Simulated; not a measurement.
Run report: CuRe$_{12}$, molecular dynamics (part 3 of 3)

The same run, continued: CuRe$_{12}$ (defect cell, 13 atoms in the cell); DFT PBEsol, scalar-relativistic, plane waves, PAW, no spin polarisation; cutoff 420 eV, 2×2×2 k-mesh, Fermi–Dirac smearing of 0.15 eV. One setting was made poor on purpose. It belongs to a series of runs on one base structure; here: dynamics from the start.

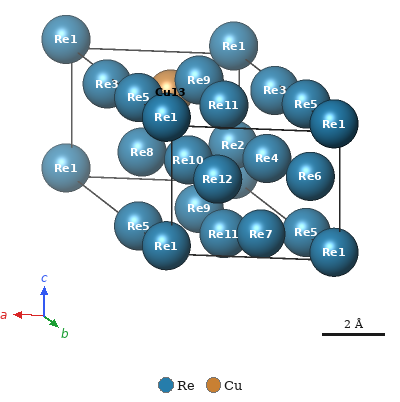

Figure 1. The geometry at step 129 of the log (spheres-only view of the cell of the calculation, seen at an oblique angle; atoms are numbered from 1 in the order of the input).

Trajectory as extended XYZ, continued
```
13
Lattice="5.5200 0.0000 0.0000 -4.1400 7.1707 0.0000 0.0000 0.0000 4.4574" Properties=species:S:1:pos:R:3:forces:R:3 step=57 time_fs=513.0 energy=-135427.24571 temperature=1052.8
Re    0.0156    0.0246    0.1957    0.0519  -0.9920  -0.3585
Re   -0.1936    1.8159    2.0989    2.1924  -1.8095   0.9017
Re   -1.4258    2.2334   -0.2751   -1.0321   0.4680  -0.8441
Re   -1.4565    4.0968    2.1003    0.8794   0.5708   1.2770
Re   -2.8893    4.5700   -0.0506    2.0222   1.6905  -0.1694
Re   -2.9165    6.2504    2.2328   -0.7829  -2.0182   0.7048
Re    2.8591   -0.4020    0.5746    1.7514  -1.6838   0.5173
Re    2.7577    1.8898    1.6389    0.4811   0.9902   2.4050
Re    1.0804    2.5544    0.0863    0.5552  -1.3682  -3.0016
Re    1.2851    4.0522    2.3034   -0.3560  -1.1346  -0.8428
Re    0.0228    4.7271   -0.0514   -2.5737   0.6718   0.9828
Re    0.2070    6.3903    2.6241   -3.0474   2.3323  -2.3156
Cu    2.0705    0.7377    3.3630   -0.1415   2.2825   0.7434
13
Lattice="5.5200 0.0000 0.0000 -4.1400 7.1707 0.0000 0.0000 0.0000 4.4574" Properties=species:S:1:pos:R:3:forces:R:3 step=71 time_fs=639.0 energy=-135428.30791 temperature=605.2
Re    0.0417   -0.2570    0.1731   -0.3607   1.6297   0.2865
Re    0.1436    1.5190    2.0295   -2.4114   1.7320  -0.9835
Re   -1.4458    2.0628   -0.3168    0.5736   0.2294  -0.4634
Re   -1.2982    4.1435    2.3305   -1.1114   0.1224  -1.1820
Re   -2.8441    4.6153    0.0912    1.7297  -0.4093  -1.3181
Re   -3.0186    6.0058    2.2494    1.0724   3.1223   2.3021
Re    2.8192   -0.4077    0.5181    0.2323   0.6735   0.7995
Re    2.8929    2.2063    1.7788    0.5234  -0.2565  -0.7372
Re    1.1226    2.6244   -0.0635   -0.0010  -1.7999  -0.2349
Re    1.1268    4.1383    2.1266   -0.2430  -2.7725   2.2646
Re   -0.0482    4.7368   -0.0512   -1.2945   0.2762   0.0280
Re   -0.0945    6.7854    2.6454    0.0838  -0.6496  -1.6782
Cu    1.9208    0.8259    3.2659    1.2068  -1.8977   0.9166
13
Lattice="5.5200 0.0000 0.0000 -4.1400 7.1707 0.0000 0.0000 0.0000 4.4574" Properties=species:S:1:pos:R:3:forces:R:3 step=86 time_fs=774.0 energy=-135428.38526 temperature=598.8
Re   -0.0638   -0.1354    0.1929   -0.0968   0.1786  -0.0018
Re    0.0586    1.7585    1.9825   -0.2615  -1.8454   0.0654
Re   -1.3739    2.1103   -0.4817    0.5094   0.0461  -0.5889
Re   -1.4762    4.2929    2.3356    1.8695  -1.8794   0.4318
Re   -2.7853    4.6039    0.0219   -0.3432   0.0132   1.1386
Re   -3.1140    6.1266    2.4085    1.0179   0.8629  -1.2979
Re    2.6212   -0.2644    0.6062    1.2997  -0.8862   1.1966
Re    2.9631    2.1608    1.5189    0.7250   0.4191   3.1729
Re    1.1835    2.4544   -0.0498   -0.3640  -0.2251  -1.9042
Re    1.2816    3.9725    2.3500   -1.3656  -0.2124  -0.4421
Re   -0.0438    4.6716    0.1431   -0.6037   1.0576  -0.6700
Re    0.0574    6.4694    2.5452   -2.6420   0.5168  -0.6513
Cu    2.1814    0.6843    3.0839    0.2554   1.9542  -0.4491
13
Lattice="5.5200 0.0000 0.0000 -4.1400 7.1707 0.0000 0.0000 0.0000 4.4574" Properties=species:S:1:pos:R:3:forces:R:3 step=100 time_fs=900.0 energy=-135427.51229 temperature=1253.3
Re   -0.0091   -0.2026   -0.0889    0.2613   0.2022   2.9570
Re   -0.0659    1.3581    1.9996    0.9086   3.1221  -0.1073
Re   -1.2717    2.0605   -0.2055   -0.6507   1.2984  -3.6791
Re   -1.3401    4.2212    2.5096   -0.0263  -2.7687  -1.0368
Re   -2.8312    4.6971    0.2240    0.6934  -0.3781  -1.1372
Re   -2.9750    5.9973    2.3125    0.1630   1.6619  -0.8960
Re    2.8222   -0.1620    0.3440   -1.0843  -0.4248   1.6077
Re    2.9304    2.2522    1.6874    1.1112   1.6856   0.7241
Re    1.2089    2.6017   -0.0811    0.1257  -1.7026  -0.0568
Re    1.1920    4.0083    2.3076   -1.0317  -0.3500   0.2080
Re   -0.2165    4.7459    0.2057    1.4358  -0.4047   0.1770
Re   -0.0753    6.5984    2.4036   -1.7441  -1.6189  -0.3483
Cu    2.0050    0.8163    2.9516   -0.1618  -0.3223   1.5878
13
Lattice="5.5200 0.0000 0.0000 -4.1400 7.1707 0.0000 0.0000 0.0000 4.4574" Properties=species:S:1:pos:R:3:forces:R:3 step=114 time_fs=1026.0 energy=-135426.55349 temperature=2281.2
Re   -0.1310   -0.1117    0.3622    1.0559   0.7596  -2.6376
Re   -0.0387    1.8973    1.8196   -0.6558  -0.8883   3.3784
Re   -1.5108    2.0806   -0.3863    2.5022  -0.3869  -3.3677
Re   -1.2897    4.2414    2.3393   -0.2006  -1.0647  -0.6064
Re   -2.6634    4.5410    0.0141   -0.1248   0.1900   0.9164
Re   -3.1748    6.0303    2.2215    1.9836   2.9718   1.0029
Re    2.7174   -0.2669    0.5383    0.4797  -1.7424   1.7551
Re    2.8760    2.1147    1.6309    0.1774   0.6367   4.2620
Re    1.2711    2.3532   -0.1285   -1.5722   2.9157  -0.6504
Re    1.3628    4.0456    2.3937   -2.1566  -3.5945  -1.3655
Re    0.1641    4.7531    0.0008   -2.2994  -1.3809   2.0920
Re   -0.1796    6.5575    2.7465    1.2855   1.3723  -2.2235
Cu    1.9025    0.6403    3.1458   -0.4750   0.2116  -2.5559
13
Lattice="5.5200 0.0000 0.0000 -4.1400 7.1707 0.0000 0.0000 0.0000 4.4574" Properties=species:S:1:pos:R:3:forces:R:3 step=129 time_fs=1161.0 energy=-135427.47354 temperature=1469.5
Re    0.2005   -0.1311    0.2368   -3.4027   0.0185  -0.7284
Re    0.0101    1.6286    1.8992    1.1774   0.2235   3.5378
Re   -1.4354    2.2766   -0.3897    1.1999  -2.3024  -0.2711
Re   -1.3830    4.0707    2.3383   -0.1332   2.0154  -2.2370
Re   -2.7257    4.4775   -0.0295   -1.4028   0.5226   1.8013
Re   -3.0575    6.1582    2.5244    0.4477  -0.2168  -1.8255
Re    2.6574   -0.5645    0.6203    0.7874   1.3309  -1.2057
Re    2.9633    2.0353    1.6658   -1.7034   0.8713  -0.9695
Re    1.0151    2.6122   -0.0084    1.5389  -1.4521  -2.1400
Re    1.1970    4.0960    2.1919   -0.1746  -0.7428   0.5063
Re   -0.0559    4.8195   -0.0572    1.7579  -0.1383   0.5937
Re   -0.0693    6.6780    2.4862    1.0740  -0.3771   1.9718
Cu    2.1574    0.8724    3.3626   -1.1665   0.2472   0.9664
13
Lattice="5.5200 0.0000 0.0000 -4.1400 7.1707 0.0000 0.0000 0.0000 4.4574" Properties=species:S:1:pos:R:3:forces:R:3 step=143 time_fs=1287.0 energy=-135428.64014 temperature=863.9
Re   -0.0392   -0.1467    0.2440    0.8401  -0.0101  -2.0663
Re    0.0509    1.5822    2.1333    0.6793   0.7937  -1.6623
Re   -1.4252    2.1111   -0.4138    0.3658   0.2378   0.9502
Re   -1.3184    4.1203    2.2498   -1.2955   0.6141   1.2922
Re   -2.8694    4.6805    0.0668   -0.0304  -0.2505  -0.4866
Re   -2.9874    6.1823    2.2550    0.2426  -1.9317   1.1464
Re    2.9012   -0.3820    0.5598   -1.7794   0.8595  -1.7254
Re    2.9380    2.1599    1.6589   -0.8456  -0.7238   0.4628
Re    1.1152    2.5601   -0.0312    0.3423  -0.4878  -0.4165
Re    1.1782    3.9819    2.2152    0.5729   1.2813   1.3920
Re   -0.2012    4.6216    0.0734    1.2902   1.0865  -2.1681
Re    0.0049    6.7064    2.4974   -0.5123  -1.3368   2.9830
Cu    2.0663    0.8119    3.2735    0.1299  -0.1321   0.2984
13
Lattice="5.5200 0.0000 0.0000 -4.1400 7.1707 0.0000 0.0000 0.0000 4.4574" Properties=species:S:1:pos:R:3:forces:R:3 step=157 time_fs=1413.0 energy=-135428.46273 temperature=550.5
Re    0.0507   -0.0603    0.1022   -0.2938  -0.6086   0.0569
Re   -0.0524    1.7294    1.9483    1.2985  -1.3951  -0.3593
Re   -1.3788    2.0073   -0.4034   -0.5019   1.0322   0.3635
Re   -1.4538    4.1926    2.3311    0.9007   0.1735   1.6567
Re   -2.7566    4.5881    0.1339    0.2475   0.1581  -1.8469
Re   -3.1477    6.0834    2.1554    0.6209   0.3789   1.6004
Re    2.7998   -0.1841    0.6554   -0.1426  -0.5443  -1.1104
Re    2.9264    2.2209    1.7467   -0.2259  -0.8434   0.1657
Re    1.3262    2.4264   -0.1562   -2.3189   1.9463   1.4025
Re    1.0973    3.9778    2.2998    0.9633   0.3182   0.8978
Re    0.0354    4.7522    0.1486   -1.5400  -0.0192  -0.9972
Re   -0.0881    6.4909    2.5843    0.7626   0.9341   0.3337
Cu    2.0342    0.6743    3.1629    0.2295  -1.5306  -2.1634
13
Lattice="5.5200 0.0000 0.0000 -4.1400 7.1707 0.0000 0.0000 0.0000 4.4574" Properties=species:S:1:pos:R:3:forces:R:3 step=171 time_fs=1539.0 energy=-135428.05036 temperature=1330.7
Re    0.0029   -0.2312    0.0480   -2.0427   0.8723   0.2566
Re    0.1273    1.4397    1.9629   -1.7557   0.8144   0.7393
Re   -1.4294    2.1735   -0.4087    0.2784  -0.7052  -1.1195
Re   -1.2362    4.1564    2.4101   -0.2295   0.0907  -0.1154
Re   -2.8426    4.7319    0.1476    0.5510  -2.7156  -0.0460
Re   -2.8862    5.9863    2.3245   -2.2737   1.2105   0.9654
Re    2.5737   -0.2595    0.4860    2.2966   1.2691  -1.2050
Re    3.0557    2.2945    1.6450   -0.9912  -1.2402   0.2414
Re    0.9795    2.4639    0.0328    1.6818   0.8339  -1.3715
Re    1.2616    3.9476    2.3770   -0.8058   0.4591   0.0419
Re   -0.1094    4.7642    0.1793    0.5944   0.6110  -0.4121
Re   -0.1333    6.6822    2.3694    1.5747  -1.1892   1.6972
Cu    2.0192    0.8943    3.0818    1.1218  -0.3108   0.3275
13
Lattice="5.5200 0.0000 0.0000 -4.1400 7.1707 0.0000 0.0000 0.0000 4.4574" Properties=species:S:1:pos:R:3:forces:R:3 step=186 time_fs=1674.0 energy=-135426.23235 temperature=2143.0
Re   -0.0109   -0.0119    0.3662   -0.1676  -1.1757  -3.0309
Re    0.0537    1.7427    2.0186   -1.2236  -0.3385   1.5557
Re   -1.3160    2.2166   -0.4388   -1.4819  -1.0286   0.1203
Re   -1.5392    4.0890    2.2440    3.1872  -0.9366   0.7677
Re   -2.5609    4.5608    0.0143   -3.0634  -0.1083   0.8160
Re   -3.0202    6.0970    2.3395    1.2639   3.6471   0.4115
Re    2.7272   -0.3988    0.4375    0.9192  -1.0055   0.7884
Re    2.7520    1.8673    1.4636    3.6818   2.1239   1.1671
Re    1.0931    2.6853    0.0396    0.5482  -2.0396  -1.5769
Re    1.3221    4.1249    2.4845   -2.3147  -2.5283  -3.6889
Re   -0.0600    4.7054    0.0023   -0.4734   2.1662   1.7931
Re   -0.0774    6.4626    2.5434   -0.2052   1.6045  -0.3982
Cu    2.0198    0.9195    3.2559   -0.6706  -0.3806   1.2751
13
Lattice="5.5200 0.0000 0.0000 -4.1400 7.1707 0.0000 0.0000 0.0000 4.4574" Properties=species:S:1:pos:R:3:forces:R:3 step=200 time_fs=1800.0 energy=-135427.56754 temperature=1739.8
Re   -0.0242   -0.0124    0.1290    1.0116  -2.2671   1.1950
Re    0.0910    1.4804    2.0989   -0.0974   3.2803   0.3155
Re   -1.4723    2.0468   -0.1525    0.1204   1.8871  -1.7118
Re   -1.3388    4.2167    2.0569    1.2489  -1.2779   0.8630
Re   -2.9607    4.6509   -0.0073    3.0597   0.0113  -0.7465
Re   -3.0489    6.0365    2.3090    0.6627   2.5325   0.2380
Re    2.8590   -0.4819    0.6094   -0.3148  -0.4085   0.0578
Re    2.8509    2.1911    1.9151    0.9143  -1.1914  -0.5434
Re    1.1396    2.4874   -0.0504   -0.6757   1.0009   1.4451
Re    1.2149    4.0082    2.1581   -2.1262   0.1942  -0.6819
Re    0.0877    4.7796   -0.2082   -3.1971  -0.3591   1.4120
Re   -0.0366    6.7991    2.5934   -1.0161  -1.5540   0.1091
Cu    2.0253    0.7389    3.4412    0.4096  -1.8483  -1.9518
```

The run was set up as follows.

The input
```yaml
accuracy: low
crystal:
  lattice:
    - [5.52, 0.0, 0.0]
    - [-4.14, 7.17069, 0.0]
    - [0.0, 0.0, 4.4574]
  atoms:
    - { symbol: Re, position: [-0.01776626, -0.02249315, 0.03303666] }
    - { symbol: Re, position: [0.17492111, 0.22659467, 0.44499378] }
    - { symbol: Re, position: [-0.03626335, 0.28902367, -0.09067068] }
    - { symbol: Re, position: [0.18372567, 0.57833988, 0.53115298] }
    - { symbol: Re, position: [-0.02353486, 0.64282365, 0.02244484] }
    - { symbol: Re, position: [0.09255898, 0.84977371, 0.5165979] }
    - { symbol: Re, position: [0.4680236, -0.04334913, 0.12004335] }
    - { symbol: Re, position: [0.75926252, 0.30450857, 0.37401884] }
    - { symbol: Re, position: [0.47044642, 0.35229274, -0.01590381] }
    - { symbol: Re, position: [0.63437555, 0.56128944, 0.51728359] }
    - { symbol: Re, position: [0.48468064, 0.66186351, 0.02048042] }
    - { symbol: Re, position: [0.68750863, 0.92444796, 0.56503469] }
    - { symbol: Cu, position: [0.45036535, 0.11031818, 0.71117543] }
basis:
  ecutwfc: 420.0
kpoints:
  mp_grid: { grid: [2, 2, 2] }
hamiltonian:
  xc: pbesol
scf:
  occupations: { method: fermi_dirac, width: 0.15 }
  lower_state_search: "off"
  max_iter: 79
md:
  timestep: 9
  n_steps: 200
  ensemble: nvt_nose_hoover
  temperature: 1200.0
  initial_velocities: maxwell_boltzmann
  seed: 152808
  nose_hoover: { tau: 100.0, chain_length: 1 }
```

Run as:
```bash
dft run input.yaml --threads 2 --pin off --max-ram 5120MiB --backend cpu --events-out ev --progress --plain --runs-dir out
```

Summary

| quantity | value |
| --- | --- |
| outcome | finished |
| mean temperature over the second half | 1363 K |
| trajectory | 200 steps, 1800 fs |
| ensemble | nvt_nose_hoover |
| temperature in the input | 1200.0 K |
| time step | 9 fs |
| electrons treated | 199 |
| potential energy (free energy of the electrons) (last step) | −135427.5675 eV |
| Fermi energy (last step) | 25.638 eV |
| largest force (length of the vector) (last step) | 3.513 eV/Å |
| hardware | 2 threads of Intel Xeon (Sapphire Rapids), 16 GiB of memory available, shared host |
| wall time | 11 min (CPU time 21 min) |
| peak memory | 0.78 GiB |

Notes

The time step is long for the lightest atoms at this temperature, so the integration is inaccurate. The input asks for low accuracy. Spin–orbit coupling is left out, which matters for Re. The k-point mesh may be coarse for a cell of this size, so the results may not be converged.
